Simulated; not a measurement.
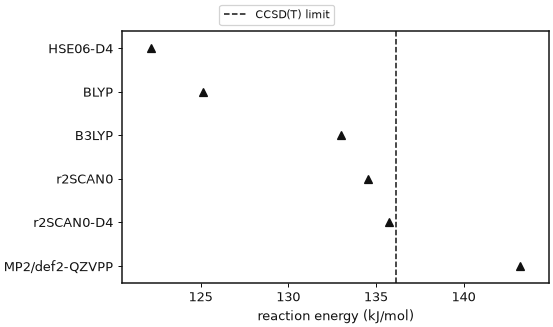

Electronic reaction energy of Si₂H₆SO₂ (O[SiH2]O[SiH2]S) + BH₂Cl (BCl) → BSiH₄SCl (S[SiH2]BCl) + SiH₄O₂ (O[SiH2]O) (SMILES in brackets) at several levels (functionals in def2-TZVPP unless a basis is named), isolated molecules at PBE0-D4 triple-zeta geometries, minima by their frequencies, no zero-point or thermal terms. The line is frozen-core CCSD(T) at the basis limit (MP2 extrapolated from triple and quadruple zeta, plus CCSD(T) less MP2 in a smaller set). No dispersion term is added to BLYP, B3LYP and r2SCAN0. The distance of MP2/def2-QZVPP to the limit includes basis error.

> What do zero-point energy and temperature add?

Zero-point change 1.8 kJ/mol; at 298.15 K and 1 bar the CCSD(T) limit plus thermal terms gives an enthalpy of reaction of 138.1 and a free energy of 135.3 kJ/mol (harmonic PBE0-D4 modes, ideal gas).

> Which level comes closest to the line (CCSD(T) limit), and which misses most?

Closest r2SCAN0-D4 (135.7 kJ/mol), against 136.2 kJ/mol; farthest HSE06-D4 (122.2 kJ/mol).

Known limits of this run: one conformer of each flexible molecule.
